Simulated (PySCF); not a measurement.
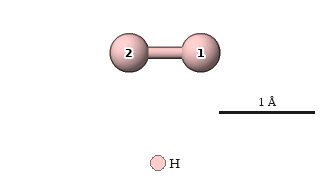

The input geometry (ball-and-stick view, seen on its broad side; atoms are numbered from 1 in the order of the input). Bond lengths as drawn: H–H 0.75 Å.

## H2: geometry relaxation

H2, computed with RKS PBE0-D4/def2-TZVP, density fitting (PySCF 2.14.0).

## The input
```python
import json, numpy as np
from pyscf import gto, scf, dft, mp, cc
EV, BOHR = 27.211386245988, 0.529177210903
mol = gto.M(atom="""
H -1.201428 0.584508 -1.931759
H -0.572703 0.828255 -1.600241
""", basis="def2-tzvp", charge=0, spin=0, max_memory=7225, verbose=0)
def mean_field(mol, dm=None):
    mf = dft.RKS(mol, xc="pbe0").density_fit()
    mf.conv_tol = 1e-9; mf.grids.level = 4
    mf.kernel(dm0=dm)
    if not mf.converged: mf = mf.newton().run(mf.mo_coeff, mf.mo_occ)
    assert mf.converged
    return mf
def d4(mol):
    from pyscf.dispersion.dftd4 import DFTD4Dispersion
    real = gto.M(atom=[(mol.atom_pure_symbol(i), mol.atom_coord(i)) for i in range(2)], unit='B', charge=mol.charge, spin=None, basis='def2-svp', verbose=0)
    r = DFTD4Dispersion(real, xc="pbe0", atm=True).get_dispersion(grad=True); return r["energy"], r["gradient"]
def energy_and_gradient(mol, dm=None):
    mf = mean_field(mol, dm); e, g = d4(mol)
    return mf, (mf.e_tot + e) * EV, (mf.nuc_grad_method().kernel()[:2] + g) * EV / BOHR
out = {}
# rational-function steps on a BFGS-updated Hessian; the first Hessian (eV/A^2) comes from GFN2-xTB
H = np.load("h0.npy"); x = mol.atom_coords(unit="A").ravel(); dm = old = None; trust = 0.2; steps = []
for it in range(90):
    mol.set_geom_(x.reshape(-1, 3), unit="A"); mf, e, g = energy_and_gradient(mol, dm); g = g.ravel(); dm = mf.make_rdm1()
    print(f"relax step {it + 1}: E = {e:.6f} eV, largest force component {abs(g).max():.4f} eV/A", flush=True); steps.append([e, x.reshape(-1, 3).tolist(), (-g).reshape(-1, 3).tolist()])
    if abs(g).max() < 0.008: out['converged'] = True; break
    if old is not None:
        s, z = x - old[0], g - old[1]
        if s @ z > 1e-8: H = H + np.outer(z, z) / (s @ z) - np.outer(H @ s, H @ s) / (s @ H @ s)
        trust = max(0.03, trust / 2) if e > old[2] + 1e-4 else min(0.35, trust * 1.3)
    w, V = np.linalg.eigh(H); w = np.maximum(abs(w), 0.08); f = V.T @ g; M = np.diag(np.append(w, 0.0)); M[-1, :-1] = M[:-1, -1] = f
    dx = V @ (-f / (w - np.linalg.eigvalsh(M)[0])); big = np.linalg.norm(dx.reshape(-1, 3), axis=1).max(); dx *= min(1, trust / big)
    old = (x, g, e); x = x + dx
out.update(energy=e, forces=steps[-1][2], positions=steps[-1][1], steps=steps)
out['s2'] = mf.spin_square()[0]; out['nelec'] = mol.nelec
print(f"Total energy {out['energy']:.6f} eV, <S^2> {out['s2']:.4f}")
json.dump(out, open("out.json", "w"), default=float)
```

Machine: 4 threads of AMD EPYC, 23 GiB of memory available, shared host.

Run as:
```bash
OMP_NUM_THREADS=4 python run.py
```

## Output
```
relax step 1: E = -31.790285 eV, largest force component 0.1594 eV/A
relax step 2: E = -31.790789 eV, largest force component 0.0235 eV/A
relax step 3: E = -31.790800 eV, largest force component 0.0004 eV/A
```

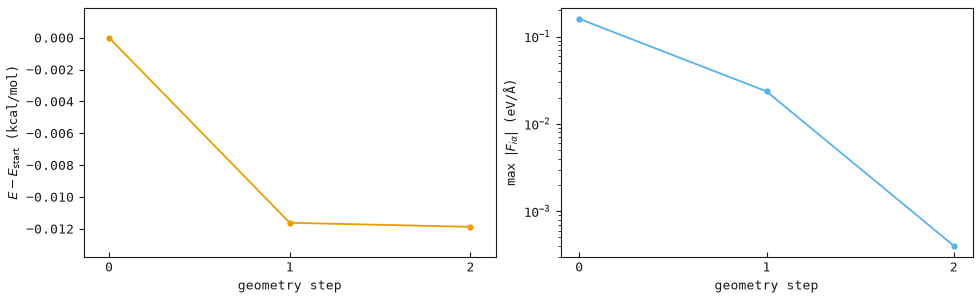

Progress of the relaxation, step by step (the first geometry is step 0 here and step 1 in the log). After 2 geometry steps the energy has fallen by 0.01 kcal/mol. Largest force component: 0.16 eV/Å at the start, 0.0004 eV/Å at the end. No atom moves by more than 0.005 Å after the best rigid fit. Among the contacts that change: H1–H2 0.751 → 0.746 Å. (Atoms are counted from 1 in the order of the input.)

```
Total energy -31.790800 eV, <S^2> 0.0000
```

## Trajectory as extended XYZ (Å, eV, eV/Å), 3 frames, from step=1 to step=3
```
2
Properties=species:S:1:pos:R:3:forces:R:3 step=1 energy=-31.79029
H    -1.2014    0.5845   -1.9318    0.1594   0.0618   0.0841
H    -0.5727    0.8283   -1.6002   -0.1594  -0.0618  -0.0841
2
Properties=species:S:1:pos:R:3:forces:R:3 step=2 energy=-31.79079
H    -1.1989    0.5855   -1.9304   -0.0235  -0.0091  -0.0124
H    -0.5753    0.8273   -1.6016    0.0235   0.0091   0.0124
2
Properties=species:S:1:pos:R:3:forces:R:3 step=3 energy=-31.79080
H    -1.1992    0.5854   -1.9306    0.0004   0.0002   0.0002
H    -0.5749    0.8274   -1.6014   -0.0004  -0.0002  -0.0002
```

## Results in brief

| quantity | value |
| --- | --- |
| outcome | converged |
| total energy | −31.7908 eV |
| largest force (length of the vector) at the end | under 0.001 eV/Å |
| wall time | 1.4 s (CPU time 2.4 s) |
| peak memory | 0.17 GiB |
